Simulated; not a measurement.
**AlN₂H₇O: molecular dynamics (part 1 of 3)**

System: AlN₂H₇O.
Method: RKS PBE0-D4/cc-pVDZ.

It belongs to a series of runs on one base structure; here: dynamics from the highest image of the converged band. Figures and captions count atoms from 1; the log counts them from 0 in places.

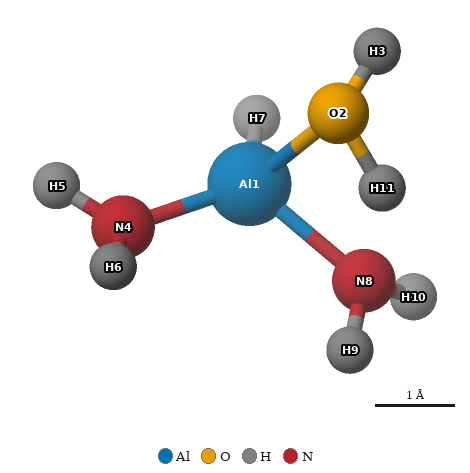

The starting structure (ball-and-stick view, seen on its broad side; atoms are numbered from 1 in the order of the input). Sticks mark near contacts. Bond lengths as drawn: Al–H 1.60 Å, Al–N 1.80 to 1.93 Å, Al–O 1.97 Å, H–N 1.02 Å and H–O 0.96 to 1.13 Å.

**Input**
```yaml
crystal:
  periodic: [false, false, false]
  atoms:
    - { symbol: Al, position_ang: [0.079999, 0.433174, -0.057399] }
    - { symbol: O, position_ang: [0.001627, 0.034826, 1.875385] }
    - { symbol: H, position_ang: [-0.802821, -0.349216, 2.244618] }
    - { symbol: "N", position_ang: [1.635748, -0.001576, -0.859285] }
    - { symbol: H, position_ang: [1.728609, -0.849181, -1.410656] }
    - { symbol: H, position_ang: [2.545753, 0.228915, -0.471848] }
    - { symbol: H, position_ang: [-1.304123, -0.023528, -0.709643] }
    - { symbol: "N", position_ang: [0.062741, 2.163931, 0.80322] }
    - { symbol: H, position_ang: [0.894376, 2.753174, 0.776616] }
    - { symbol: H, position_ang: [-0.73711, 2.772636, 0.633401] }
    - { symbol: H, position_ang: [-0.052298, 1.162346, 1.814893] }
basis:
  gaussian: { orbitals: cc-pVDZ }
hamiltonian:
  xc: pbe0
  dispersion: d4
md:
  timestep: 0.5
  n_steps: 200
  ensemble: nve
  temperature: 300.0
  initial_velocities: maxwell_boltzmann
  seed: 4538
```

Launch command:
```bash
dft run input.yaml --threads 2 --pin off --max-ram 3072MiB --backend cpu --events-out ev --progress --plain --runs-dir out
```

**Output**
```
Engine: dft, aarch64-unknown-linux-gnu
Functional definition: PBE0
  parameter a = 0.25
  parameter kappa = 0.804
  parameter beta = 0.06672455060314922
  exchange = (1 - a)*pbe_x(kappa = kappa, mu = beta*pi^2/3) + a*exact_x
  correlation = pbe_c(beta = beta)
1022 factors; integrals over basis functions are off by at most 3.2e-4 eV
mean field evaluation 1: about -11719.6876 eV, gradient 7.9e1 eV
mean field evaluation 2: about -11707.2301 eV, gradient 1.1e2 eV
mean field evaluation 4: about -11731.4624 eV, gradient 5.6e0 eV
mean field evaluation 8: about -11731.5515 eV, gradient 8.3e-2 eV
mean field evaluation 16: about -11731.5515 eV, gradient 1.3e-5 eV
mean field -11731.55151226 eV, -431.1265661442 hartree, gradient 1.3e-5 eV, S^2 0.000000; 0 other end points of the search recorded, 0 dependent functions left out
the calculation of the forces begins
reference -11731.55154582 eV, -431.1265673776 hartree; 21, 21 occupied and 74, 74 virtual orbitals, 1022 factors
md step     0: t =     0.00 fs  T =   300.0 K  F+E_penalty+E_count = -11731.69935346 eV  E_kin = 0.349002 eV  conserved = -11731.35035147 eV  (26 SCF iters)
these checks for a lower state are left out or cut short: starts, cluster_reference, orbital_swaps, neighbouring_geometries, increment
1022 factors; integrals over basis functions are off by at most 3.2e-4 eV
mean field -11731.54519604 eV, -431.1263340276 hartree, gradient 1.9e-5 eV, S^2 0.000000; 0 other end points of the search recorded, 0 dependent functions left out
the calculation of the forces begins
reference -11731.54522962 eV, -431.1263352614 hartree; 21, 21 occupied and 74, 74 virtual orbitals, 1022 factors
md step     1: t =     0.50 fs  T =   294.7 K  F+E_penalty+E_count = -11731.69297004 eV  E_kin = 0.342783 eV  conserved = -11731.35018659 eV  (29 SCF iters, 3 dispersion substeps)
[... from here on the SCF iterations and repeated set-up lines of each step are left out, up to the last step ...]
md step     2: t =     1.00 fs  T =   280.5 K  F+E_penalty+E_count = -11731.67607095 eV  E_kin = 0.326268 eV  conserved = -11731.34980252 eV  (29 SCF iters, 3 dispersion substeps)
md step     3: t =     1.50 fs  T =   262.4 K  F+E_penalty+E_count = -11731.65459879 eV  E_kin = 0.305227 eV  conserved = -11731.34937140 eV  (29 SCF iters, 3 dispersion substeps)
md step     4: t =     2.00 fs  T =   246.0 K  F+E_penalty+E_count = -11731.63526724 eV  E_kin = 0.286198 eV  conserved = -11731.34906927 eV  (29 SCF iters, 3 dispersion substeps)
md step     5: t =     2.50 fs  T =   235.4 K  F+E_penalty+E_count = -11731.62281544 eV  E_kin = 0.273816 eV  conserved = -11731.34899991 eV  (29 SCF iters, 3 dispersion substeps)
md step     6: t =     3.00 fs  T =   231.4 K  F+E_penalty+E_count = -11731.61836900 eV  E_kin = 0.269211 eV  conserved = -11731.34915814 eV  (30 SCF iters, 3 dispersion substeps)
md step     7: t =     3.50 fs  T =   232.1 K  F+E_penalty+E_count = -11731.61948373 eV  E_kin = 0.270032 eV  conserved = -11731.34945136 eV  (30 SCF iters, 3 dispersion substeps)
md step     8: t =     4.00 fs  T =   233.7 K  F+E_penalty+E_count = -11731.62157324 eV  E_kin = 0.271820 eV  conserved = -11731.34975367 eV  (29 SCF iters, 3 dispersion substeps)
md step     9: t =     4.50 fs  T =   232.1 K  F+E_penalty+E_count = -11731.61990846 eV  E_kin = 0.269958 eV  conserved = -11731.34995016 eV  (29 SCF iters, 3 dispersion substeps)
md step    10: t =     5.00 fs  T =   224.8 K  F+E_penalty+E_count = -11731.61146887 eV  E_kin = 0.261508 eV  conserved = -11731.34996130 eV  (29 SCF iters, 3 dispersion substeps)
md step    11: t =     5.50 fs  T =   211.8 K  F+E_penalty+E_count = -11731.59620113 eV  E_kin = 0.246435 eV  conserved = -11731.34976633 eV  (29 SCF iters, 3 dispersion substeps)
md step    12: t =     6.00 fs  T =   195.9 K  F+E_penalty+E_count = -11731.57727834 eV  E_kin = 0.227843 eV  conserved = -11731.34943579 eV  (29 SCF iters, 3 dispersion substeps)
md step    13: t =     6.50 fs  T =   181.2 K  F+E_penalty+E_count = -11731.55991964 eV  E_kin = 0.210787 eV  conserved = -11731.34913300 eV  (29 SCF iters, 3 dispersion substeps)
md step    14: t =     7.00 fs  T =   171.8 K  F+E_penalty+E_count = -11731.54884966 eV  E_kin = 0.199813 eV  conserved = -11731.34903666 eV  (29 SCF iters, 3 dispersion substeps)
md step    15: t =     7.50 fs  T =   168.8 K  F+E_penalty+E_count = -11731.54561380 eV  E_kin = 0.196402 eV  conserved = -11731.34921182 eV  (29 SCF iters, 3 dispersion substeps)
md step    16: t =     8.00 fs  T =   170.3 K  F+E_penalty+E_count = -11731.54762894 eV  E_kin = 0.198082 eV  conserved = -11731.34954670 eV  (29 SCF iters, 3 dispersion substeps)
md step    17: t =     8.50 fs  T =   171.9 K  F+E_penalty+E_count = -11731.54986024 eV  E_kin = 0.200030 eV  conserved = -11731.34982998 eV  (26 SCF iters, 3 dispersion substeps)
md step    18: t =     9.00 fs  T =   170.3 K  F+E_penalty+E_count = -11731.54799507 eV  E_kin = 0.198096 eV  conserved = -11731.34989955 eV  (28 SCF iters, 3 dispersion substeps)
md step    19: t =     9.50 fs  T =   164.3 K  F+E_penalty+E_count = -11731.54092442 eV  E_kin = 0.191188 eV  conserved = -11731.34973650 eV  (29 SCF iters, 3 dispersion substeps)
md step    20: t =    10.00 fs  T =   156.1 K  F+E_penalty+E_count = -11731.53109241 eV  E_kin = 0.181639 eV  conserved = -11731.34945292 eV  (29 SCF iters, 3 dispersion substeps)
md step    21: t =    10.50 fs  T =   149.2 K  F+E_penalty+E_count = -11731.52282767 eV  E_kin = 0.173617 eV  conserved = -11731.34921038 eV  (29 SCF iters, 3 dispersion substeps)
md step    22: t =    11.00 fs  T =   146.8 K  F+E_penalty+E_count = -11731.51986981 eV  E_kin = 0.170743 eV  conserved = -11731.34912700 eV  (30 SCF iters, 3 dispersion substeps)
md step    23: t =    11.50 fs  T =   149.8 K  F+E_penalty+E_count = -11731.52351853 eV  E_kin = 0.174294 eV  conserved = -11731.34922412 eV  (28 SCF iters, 3 dispersion substeps)
md step    24: t =    12.00 fs  T =   157.1 K  F+E_penalty+E_count = -11731.53224260 eV  E_kin = 0.182804 eV  conserved = -11731.34943868 eV  (29 SCF iters, 3 dispersion substeps)
md step    25: t =    12.50 fs  T =   165.8 K  F+E_penalty+E_count = -11731.54260541 eV  E_kin = 0.192927 eV  conserved = -11731.34967842 eV  (29 SCF iters, 3 dispersion substeps)
md step    26: t =    13.00 fs  T =   172.6 K  F+E_penalty+E_count = -11731.55071032 eV  E_kin = 0.200843 eV  conserved = -11731.34986716 eV  (29 SCF iters, 3 dispersion substeps)
md step    27: t =    13.50 fs  T =   174.9 K  F+E_penalty+E_count = -11731.55346452 eV  E_kin = 0.203511 eV  conserved = -11731.34995327 eV  (29 SCF iters, 3 dispersion substeps)
md step    28: t =    14.00 fs  T =   171.5 K  F+E_penalty+E_count = -11731.54946947 eV  E_kin = 0.199569 eV  conserved = -11731.34990004 eV  (28 SCF iters, 3 dispersion substeps)
md step    29: t =    14.50 fs  T =   163.2 K  F+E_penalty+E_count = -11731.53960816 eV  E_kin = 0.189914 eV  conserved = -11731.34969462 eV  (30 SCF iters, 3 dispersion substeps)
md step    30: t =    15.00 fs  T =   152.8 K  F+E_penalty+E_count = -11731.52716615 eV  E_kin = 0.177782 eV  conserved = -11731.34938456 eV  (30 SCF iters, 3 dispersion substeps)
md step    31: t =    15.50 fs  T =   144.3 K  F+E_penalty+E_count = -11731.51698343 eV  E_kin = 0.167882 eV  conserved = -11731.34910143 eV  (30 SCF iters, 3 dispersion substeps)
md step    32: t =    16.00 fs  T =   141.3 K  F+E_penalty+E_count = -11731.51338265 eV  E_kin = 0.164371 eV  conserved = -11731.34901194 eV  (30 SCF iters, 3 dispersion substeps)
md step    33: t =    16.50 fs  T =   144.8 K  F+E_penalty+E_count = -11731.51767340 eV  E_kin = 0.168475 eV  conserved = -11731.34919849 eV  (30 SCF iters, 3 dispersion substeps)
md step    34: t =    17.00 fs  T =   152.5 K  F+E_penalty+E_count = -11731.52698394 eV  E_kin = 0.177414 eV  conserved = -11731.34957025 eV  (29 SCF iters, 3 dispersion substeps)
md step    35: t =    17.50 fs  T =   159.7 K  F+E_penalty+E_count = -11731.53565467 eV  E_kin = 0.185744 eV  conserved = -11731.34991110 eV  (26 SCF iters, 3 dispersion substeps)
md step    36: t =    18.00 fs  T =   162.0 K  F+E_penalty+E_count = -11731.53847077 eV  E_kin = 0.188438 eV  conserved = -11731.35003275 eV  (29 SCF iters, 3 dispersion substeps)
md step    37: t =    18.50 fs  T =   157.8 K  F+E_penalty+E_count = -11731.53349677 eV  E_kin = 0.183598 eV  conserved = -11731.34989831 eV  (28 SCF iters, 3 dispersion substeps)
md step    38: t =    19.00 fs  T =   148.8 K  F+E_penalty+E_count = -11731.52268035 eV  E_kin = 0.173058 eV  conserved = -11731.34962273 eV  (29 SCF iters, 3 dispersion substeps)
md step    39: t =    19.50 fs  T =   138.2 K  F+E_penalty+E_count = -11731.51017625 eV  E_kin = 0.160805 eV  conserved = -11731.34937119 eV  (29 SCF iters, 3 dispersion substeps)
md step    40: t =    20.00 fs  T =   129.5 K  F+E_penalty+E_count = -11731.49986305 eV  E_kin = 0.150614 eV  conserved = -11731.34924880 eV  (30 SCF iters, 3 dispersion substeps)
md step    41: t =    20.50 fs  T =   124.2 K  F+E_penalty+E_count = -11731.49369990 eV  E_kin = 0.144439 eV  conserved = -11731.34926125 eV  (30 SCF iters, 3 dispersion substeps)
md step    42: t =    21.00 fs  T =   122.2 K  F+E_penalty+E_count = -11731.49155491 eV  E_kin = 0.142201 eV  conserved = -11731.34935351 eV  (30 SCF iters, 3 dispersion substeps)
md step    43: t =    21.50 fs  T =   122.5 K  F+E_penalty+E_count = -11731.49199003 eV  E_kin = 0.142521 eV  conserved = -11731.34946950 eV  (28 SCF iters, 3 dispersion substeps)
md step    44: t =    22.00 fs  T =   123.4 K  F+E_penalty+E_count = -11731.49314099 eV  E_kin = 0.143564 eV  conserved = -11731.34957725 eV  (29 SCF iters, 3 dispersion substeps)
md step    45: t =    22.50 fs  T =   123.5 K  F+E_penalty+E_count = -11731.49328174 eV  E_kin = 0.143626 eV  conserved = -11731.34965607 eV  (30 SCF iters, 3 dispersion substeps)
md step    46: t =    23.00 fs  T =   121.7 K  F+E_penalty+E_count = -11731.49121326 eV  E_kin = 0.141537 eV  conserved = -11731.34967637 eV  (30 SCF iters, 3 dispersion substeps)
md step    47: t =    23.50 fs  T =   117.9 K  F+E_penalty+E_count = -11731.48673581 eV  E_kin = 0.137132 eV  conserved = -11731.34960403 eV  (30 SCF iters, 3 dispersion substeps)
md step    48: t =    24.00 fs  T =   113.2 K  F+E_penalty+E_count = -11731.48112212 eV  E_kin = 0.131687 eV  conserved = -11731.34943497 eV  (30 SCF iters, 3 dispersion substeps)
md step    49: t =    24.50 fs  T =   109.9 K  F+E_penalty+E_count = -11731.47708600 eV  E_kin = 0.127852 eV  conserved = -11731.34923360 eV  (30 SCF iters, 3 dispersion substeps)
md step    50: t =    25.00 fs  T =   110.6 K  F+E_penalty+E_count = -11731.47774475 eV  E_kin = 0.128625 eV  conserved = -11731.34911934 eV  (30 SCF iters, 3 dispersion substeps)
md step    51: t =    25.50 fs  T =   116.6 K  F+E_penalty+E_count = -11731.48482509 eV  E_kin = 0.135641 eV  conserved = -11731.34918452 eV  (30 SCF iters, 3 dispersion substeps)
md step    52: t =    26.00 fs  T =   127.2 K  F+E_penalty+E_count = -11731.49733188 eV  E_kin = 0.147927 eV  conserved = -11731.34940511 eV  (30 SCF iters, 3 dispersion substeps)
md step    53: t =    26.50 fs  T =   139.5 K  F+E_penalty+E_count = -11731.51193215 eV  E_kin = 0.162286 eV  conserved = -11731.34964624 eV  (26 SCF iters, 3 dispersion substeps)
md step    54: t =    27.00 fs  T =   150.6 K  F+E_penalty+E_count = -11731.52493792 eV  E_kin = 0.175165 eV  conserved = -11731.34977333 eV  (30 SCF iters, 3 dispersion substeps)
md step    55: t =    27.50 fs  T =   158.6 K  F+E_penalty+E_count = -11731.53430178 eV  E_kin = 0.184547 eV  conserved = -11731.34975503 eV  (30 SCF iters, 3 dispersion substeps)
md step    56: t =    28.00 fs  T =   163.7 K  F+E_penalty+E_count = -11731.54013681 eV  E_kin = 0.190477 eV  conserved = -11731.34966011 eV  (30 SCF iters, 3 dispersion substeps)
md step    57: t =    28.50 fs  T =   166.9 K  F+E_penalty+E_count = -11731.54376884 eV  E_kin = 0.194197 eV  conserved = -11731.34957148 eV  (29 SCF iters, 3 dispersion substeps)
md step    58: t =    29.00 fs  T =   169.3 K  F+E_penalty+E_count = -11731.54652110 eV  E_kin = 0.197002 eV  conserved = -11731.34951953 eV  (29 SCF iters, 3 dispersion substeps)
md step    59: t =    29.50 fs  T =   171.7 K  F+E_penalty+E_count = -11731.54921582 eV  E_kin = 0.199729 eV  conserved = -11731.34948720 eV  (29 SCF iters, 3 dispersion substeps)
md step    60: t =    30.00 fs  T =   174.4 K  F+E_penalty+E_count = -11731.55236511 eV  E_kin = 0.202909 eV  conserved = -11731.34945621 eV  (29 SCF iters, 3 dispersion substeps)
md step    61: t =    30.50 fs  T =   177.9 K  F+E_penalty+E_count = -11731.55641691 eV  E_kin = 0.206982 eV  conserved = -11731.34943489 eV  (29 SCF iters, 3 dispersion substeps)
md step    62: t =    31.00 fs  T =   182.4 K  F+E_penalty+E_count = -11731.56163595 eV  E_kin = 0.212185 eV  conserved = -11731.34945057 eV  (28 SCF iters, 3 dispersion substeps)
md step    63: t =    31.50 fs  T =   187.6 K  F+E_penalty+E_count = -11731.56772311 eV  E_kin = 0.218203 eV  conserved = -11731.34952035 eV  (30 SCF iters, 3 dispersion substeps)
md step    64: t =    32.00 fs  T =   192.5 K  F+E_penalty+E_count = -11731.57358682 eV  E_kin = 0.223958 eV  conserved = -11731.34962873 eV  (29 SCF iters, 3 dispersion substeps)
md step    65: t =    32.50 fs  T =   195.9 K  F+E_penalty+E_count = -11731.57760481 eV  E_kin = 0.227880 eV  conserved = -11731.34972505 eV  (30 SCF iters, 3 dispersion substeps)
md step    66: t =    33.00 fs  T =   196.5 K  F+E_penalty+E_count = -11731.57839197 eV  E_kin = 0.228641 eV  conserved = -11731.34975050 eV  (30 SCF iters, 3 dispersion substeps)
md step    67: t =    33.50 fs  T =   194.3 K  F+E_penalty+E_count = -11731.57566855 eV  E_kin = 0.225989 eV  conserved = -11731.34968000 eV  (30 SCF iters, 3 dispersion substeps)
md step    68: t =    34.00 fs  T =   190.0 K  F+E_penalty+E_count = -11731.57059479 eV  E_kin = 0.221043 eV  conserved = -11731.34955208 eV  (30 SCF iters, 3 dispersion substeps)
md step    69: t =    34.50 fs  T =   185.4 K  F+E_penalty+E_count = -11731.56517491 eV  E_kin = 0.215729 eV  conserved = -11731.34944598 eV  (29 SCF iters, 3 dispersion substeps)
md step    70: t =    35.00 fs  T =   181.9 K  F+E_penalty+E_count = -11731.56108393 eV  E_kin = 0.211668 eV  conserved = -11731.34941565 eV  (30 SCF iters, 3 dispersion substeps)
md step    71: t =    35.50 fs  T =   180.0 K  F+E_penalty+E_count = -11731.55885951 eV  E_kin = 0.209412 eV  conserved = -11731.34944761 eV  (26 SCF iters, 3 dispersion substeps)
md step    72: t =    36.00 fs  T =   179.3 K  F+E_penalty+E_count = -11731.55805504 eV  E_kin = 0.208564 eV  conserved = -11731.34949116 eV  (30 SCF iters, 3 dispersion substeps)
md step    73: t =    36.50 fs  T =   179.2 K  F+E_penalty+E_count = -11731.55795098 eV  E_kin = 0.208433 eV  conserved = -11731.34951766 eV  (30 SCF iters, 3 dispersion substeps)
md step    74: t =    37.00 fs  T =   179.2 K  F+E_penalty+E_count = -11731.55800687 eV  E_kin = 0.208474 eV  conserved = -11731.34953294 eV  (30 SCF iters, 3 dispersion substeps)
md step    75: t =    37.50 fs  T =   179.1 K  F+E_penalty+E_count = -11731.55784728 eV  E_kin = 0.208303 eV  conserved = -11731.34954389 eV  (30 SCF iters, 3 dispersion substeps)
md step    76: t =    38.00 fs  T =   178.5 K  F+E_penalty+E_count = -11731.55721412 eV  E_kin = 0.207678 eV  conserved = -11731.34953628 eV  (30 SCF iters, 3 dispersion substeps)
md step    77: t =    38.50 fs  T =   177.7 K  F+E_penalty+E_count = -11731.55618161 eV  E_kin = 0.206690 eV  conserved = -11731.34949181 eV  (30 SCF iters, 3 dispersion substeps)
md step    78: t =    39.00 fs  T =   177.1 K  F+E_penalty+E_count = -11731.55541060 eV  E_kin = 0.205996 eV  conserved = -11731.34941439 eV  (29 SCF iters, 3 dispersion substeps)
md step    79: t =    39.50 fs  T =   177.7 K  F+E_penalty+E_count = -11731.55606701 eV  E_kin = 0.206730 eV  conserved = -11731.34933750 eV  (29 SCF iters, 3 dispersion substeps)
md step    80: t =    40.00 fs  T =   180.5 K  F+E_penalty+E_count = -11731.55930310 eV  E_kin = 0.209996 eV  conserved = -11731.34930728 eV  (29 SCF iters, 3 dispersion substeps)
md step    81: t =    40.50 fs  T =   185.8 K  F+E_penalty+E_count = -11731.56555063 eV  E_kin = 0.216194 eV  conserved = -11731.34935695 eV  (23 SCF iters, 3 dispersion substeps)
md step    82: t =    41.00 fs  T =   193.0 K  F+E_penalty+E_count = -11731.57402665 eV  E_kin = 0.224543 eV  conserved = -11731.34948386 eV  (23 SCF iters, 3 dispersion substeps)
md step    83: t =    41.50 fs  T =   200.4 K  F+E_penalty+E_count = -11731.58280013 eV  E_kin = 0.233160 eV  conserved = -11731.34964048 eV  (30 SCF iters, 3 dispersion substeps)
md step    84: t =    42.00 fs  T =   206.1 K  F+E_penalty+E_count = -11731.58953816 eV  E_kin = 0.239789 eV  conserved = -11731.34974961 eV  (30 SCF iters, 3 dispersion substeps)
md step    85: t =    42.50 fs  T =   208.8 K  F+E_penalty+E_count = -11731.59268051 eV  E_kin = 0.242935 eV  conserved = -11731.34974522 eV  (30 SCF iters, 3 dispersion substeps)
```

The PBE0-D4/cc-pVDZ dynamics run behind this (11 atoms in its input) needed 6.2 min on 2 threads of Arm Neoverse V2, with a peak memory of 0.19 GiB. The host was shared, so the time is rough. The program was a development build.
